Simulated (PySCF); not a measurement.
# Run report: C$_{6}$H$_{7}$F$_{7}$, NMR shielding calculation

The run: NMR shielding calculation of C$_{6}$H$_{7}$F$_{7}$. Method and program: GIAO BP86/6-31G* NMR shielding, non-relativistic, gas phase (PySCF 2.14.0).

The geometry comes from this level: GFN1-xTB. Figures and captions count atoms from 1; the log counts them from 0 in places.

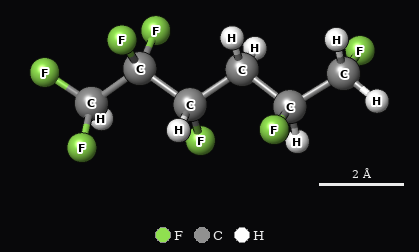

*The structure as given in the input (ball-and-stick view, seen at a tilt).*

**The input**
```
{"job": {"xc": "BP86", "basis": "6-31G*", "kind": "nmr", "pop": false}, "charge": 0, "multiplicity": 1}
F      3.239491     1.261371    -0.602813
C      3.199881     0.200935     0.255570
C      1.868464    -0.516514     0.055102
F      1.857067    -1.581819     0.922598
C      0.673354     0.373031     0.377545
C     -0.625746    -0.382624     0.135702
F     -0.745165    -0.653933    -1.204061
C     -1.856172     0.444559     0.529140
F     -1.736657     1.705099     0.055078
F     -1.901642     0.525273     1.871597
C     -3.176400    -0.139671    -0.021136
F     -3.194863    -1.460748     0.235617
F     -4.221175     0.424057     0.595089
H      4.039871    -0.459228     0.017758
H      3.294207     0.588441     1.275592
H      1.791749    -0.930090    -0.959050
H      0.703931     1.262673    -0.255191
H      0.709464     0.683515     1.424556
H     -0.651490    -1.344839     0.663272
H     -3.273317     0.011189    -1.105728
```

The first line tells a small driver script what to run in PySCF; the rest is the geometry in Å.

Machine: 1 CPU thread, shared host.

Launched with:
```bash
OMP_NUM_THREADS=1 python <driver script> task.json out
```

**What the program printed**
```
coarse grid: 18464 points
cycle   1  E = -931.4442578811  dE =  1.707e+00  |g| = 1.258e+00  |ddm| = 4.267e+00
cycle   2  E = -930.7369276669  dE =  7.073e-01  |g| = 2.462e+00  |ddm| = 2.763e+00
cycle   3  E = -931.6919807376  dE = -9.551e-01  |g| = 1.810e-01  |ddm| = 1.927e+00
cycle   4  E = -931.6986266030  dE = -6.646e-03  |g| = 7.314e-02  |ddm| = 2.376e-01
cycle   5  E = -931.6996189074  dE = -9.923e-04  |g| = 2.398e-02  |ddm| = 7.349e-02
cycle   6  E = -931.6997176527  dE = -9.875e-05  |g| = 7.163e-03  |ddm| = 2.252e-02
cycle   7  E = -931.6997267104  dE = -9.058e-06  |g| = 1.796e-03  |ddm| = 6.751e-03
final grid: 186080 points
cycle   8  E = -931.6791164233  dE = -8.465e-05  |g| = 1.096e-02  |ddm| = 3.933e-02
cycle   9  E = -931.6790640985  dE =  5.232e-05  |g| = 1.983e-02  |ddm| = 2.460e-02
cycle  10  E = -931.6791413370  dE = -7.724e-05  |g| = 1.782e-03  |ddm| = 1.571e-02
cycle  11  E = -931.6791420744  dE = -7.373e-07  |g| = 3.631e-04  |ddm| = 1.919e-03
cycle  12  E = -931.6791420196  dE =  5.477e-08  |g| = 1.009e-04  |ddm| = 3.821e-04
cycle  13  E = -931.6791420215  dE = -1.906e-09  |g| = 2.583e-05  |ddm| = 1.006e-04
cycle  14  E = -931.6791420216  dE = -9.027e-11  |g| = 9.725e-06  |ddm| = 2.595e-05
```

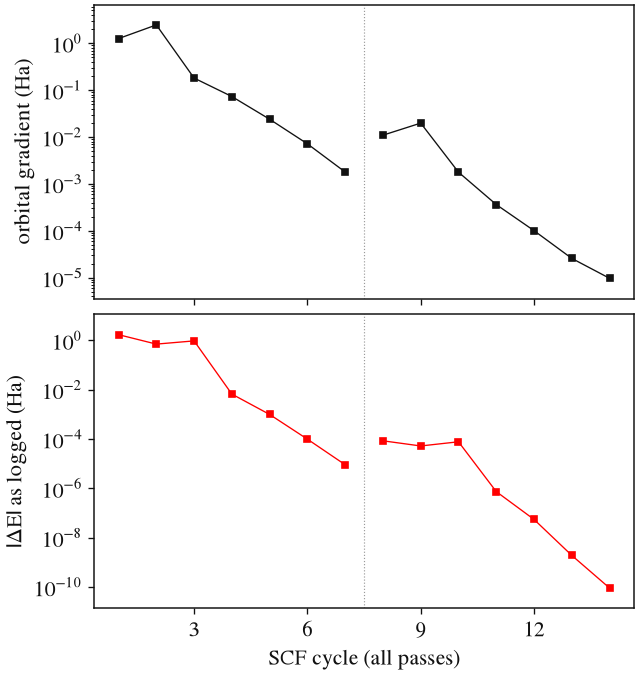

*Convergence of the self-consistent field: orbital gradient and size of the energy change against the SCF cycle. The dotted line marks the change from a coarse to the final integration grid.*

The first 7 cycles use a coarse grid, the final grid takes over at cycle 8, and the field converges after 14 cycles in all.

```
converged SCF energy = -931.6791420216

GIAO shielding tensors (ppm)
atom      isotropic    diamagn.    paramagn.     s11        s22        s33       span
  0 F      431.219     473.649     -42.429    392.151    436.450    465.057     72.906
  1 C      109.465     242.727    -133.262     82.038     91.418    154.940     72.902
  2 C      106.854     241.934    -135.080     73.843     89.682    157.037     83.194
  3 F      408.236     470.353     -62.117    373.268    419.418    432.022     58.754
  4 C      156.500     252.445     -95.944    144.028    159.279    166.194     22.167
  5 C      103.942     246.246    -142.304     76.289     90.689    144.849     68.560
  6 F      410.089     472.324     -62.236    377.624    417.270    435.373     57.749
  7 C       72.458     243.595    -171.137     60.117     73.904     83.354     23.237
  8 F      328.804     474.485    -145.681    248.803    345.596    392.014    143.211
  9 F      332.158     471.506    -139.348    250.984    342.663    402.827    151.843
 10 C       77.794     248.193    -170.399     57.548     82.372     93.463     35.915
 11 F      330.341     473.159    -142.818    239.964    339.491    411.569    171.605
 12 F      338.544     460.991    -122.447    247.503    339.372    428.756    181.253
 13 H       27.242      26.256       0.986     23.708     27.669     30.349      6.641
 14 H       27.764      28.057      -0.293     24.879     27.978     30.435      5.556
 15 H       26.965      30.053      -3.088     24.895     26.614     29.387      4.493
 16 H       29.821      32.600      -2.779     24.372     32.408     32.683      8.311
 17 H       30.641      32.677      -2.036     25.935     31.914     34.074      8.138
 18 H       26.792      31.290      -4.498     24.578     27.202     28.596      4.018
 19 H       25.747      27.802      -2.055     23.497     26.107     27.637      4.140
```

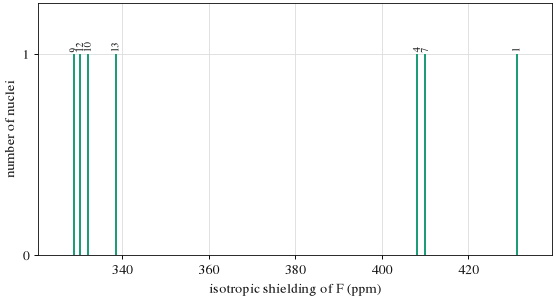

*Isotropic shieldings of the fluorine nuclei in this fixed geometry, labelled by atom number; shielding grows to the right, so chemical shift grows to the left.*

The least shielded is F9 (328.8 ppm), the most shielded F1 (431.2 ppm).

**Key numbers**

| quantity | value |
| --- | --- |
| outcome | converged |
| total energy | −931.679142 hartree |
| HOMO | −7.23 eV |
| LUMO | 0.56 eV |
| dipole moment | 1.31 D |
| isotropic shielding, F | 328.8 to 431.2 ppm |
| isotropic shielding, C | 72.5 to 156.5 ppm |
| isotropic shielding, H | 25.7 to 30.6 ppm |
| wall time | 49 s |
| peak memory | 0.78 GiB |

Hardware: one thread of Arm Neoverse V2. The machine was shared with other jobs.
